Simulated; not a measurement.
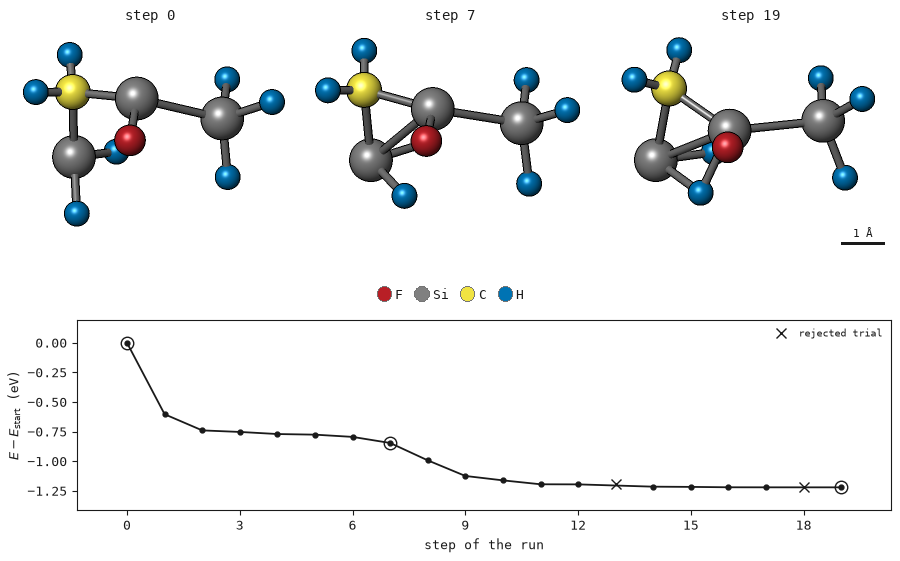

Frames of a relaxation of CH7FSi3 (coarse preliminary run), marked on the history of the run. Style: ball-and-stick. Shown from a free direction.

The start comes from a force field.

Computed with an electronic-structure code, RKS PBE-D4/def2-SVP. Set-up: force threshold 0.03 eV/Å; at most 200 steps.

### What happens along the run?

The atom that moves furthest after the best rigid fit is a Si atom (0.85 Å). By element the largest moves are Si 0.85 Å, H 0.82 Å, F 0.17 Å, C 0.12 Å. Some distances before and after: H–Si 3.274 → 1.685 Å, Si–Si 2.805 → 2.512 Å, H–Si 1.497 → 1.734 Å, C–Si 1.808 → 2.001 Å. New bonds form: H–Si (3.27 → 1.69 Å). Bond angles that change, for instance: C–Si–H 118.6° → 85.3°, H–Si–H 113.3° → 82.2°, Si–C–Si 102.5° → 81.8°. Over 17 accepted moves (19 points after the start) the energy falls by 1.220 eV. Largest force component: 3.8 eV/Å at the start, 0.008 eV/Å at the end. The line search rejected the trial steps at points 13, 18 of the run, counted from 0. From step 0 to 7: an H atom moves most (0.83 Å), energy −0.845 eV. From step 7 to 19: a Si atom moves most (0.54 Å), energy −0.375 eV.

| step | E − E(0), eV | largest force component, eV/Å | note |
| --- | --- | --- | --- |
| 0 | 0.0000 | 3.7866 |  |
| 1 | -0.6025 | 1.9162 |  |
| 2 | -0.7388 | 0.3931 |  |
| 3 | -0.7519 | 0.1998 |  |
| 4 | -0.7695 | 0.1660 |  |
| 5 | -0.7748 | 0.1537 |  |
| 6 | -0.7937 | 0.3225 |  |
| 7 | -0.8450 | 0.8233 |  |
| 8 | -0.9917 | 1.1150 |  |
| 9 | -1.1234 | 0.5943 |  |
| 10 | -1.1606 | 0.5753 |  |
| 11 | -1.1936 | 0.2044 |  |
| 12 | -1.1944 | 0.2855 |  |
| 13 | -1.1924 | 0.2911 | rejected |
| 14 | -1.2139 | 0.2570 |  |
| 15 | -1.2157 | 0.1234 |  |
| 16 | -1.2190 | 0.0526 |  |
| 17 | -1.2194 | 0.0387 |  |
| 18 | -1.2194 | 0.0385 | rejected |
| 19 | -1.2196 | 0.0080 |  |

Timing: the run behind this (12 atoms in its input) took 18 s of wall time on 4 threads of Intel Xeon Platinum 8559C. Launch command: `dft run in.yaml --threads 4 --pin off --events-out ev --progress --plain --max-ram 10444MiB`. The host was shared, and the program was a development build.
